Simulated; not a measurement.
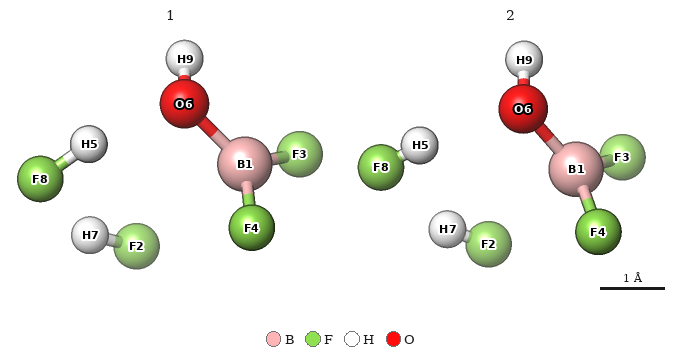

Two geometries of BH$_{3}$OF$_{4}$ (started from a transition state, displaced along its imaginary mode), drawn at one scale. One is the start of a relaxation, the other its converged end. A ball-and-stick model, seen at a tilt.

All numbers below come from RKS PBE0-D4/def2-TZVP. (force threshold 0.005 eV/Å; at most 200 steps)

> Which one is relaxed?

Structure 1 is the relaxed one. Over 13 accepted moves (14 points after the start) the energy falls by 3.927 eV. Largest force component: 21 eV/Å at the start, 0.00057 eV/Å at the end. The line search rejected the trial step at point 13 of the run, counted from 0. F2 moves most after the best rigid fit: 0.39 Å. By element the largest moves are F 0.39 Å, H 0.30 Å, B 0.17 Å, O 0.13 Å. Among the contacts that change: B1–F2 2.050 → 2.537 Å, H5–F8 0.722 → 0.949 Å, F2–H7 0.756 → 0.939 Å, B1–O6 1.333 → 1.372 Å. Among the angles between lasting bonds that change: F3–B1–F4 118.2° → 120.8°.

Timing: the PBE0-D4/def2-TZVP run behind this (9 atoms in its input) needed 24 s of wall time on 8 threads of Arm Neoverse V1. Command: `dft run in.yaml --threads 8 --pin off --events-out ev --progress --plain --max-ram 19148MiB`. The host was shared with other jobs. The program was a development build.
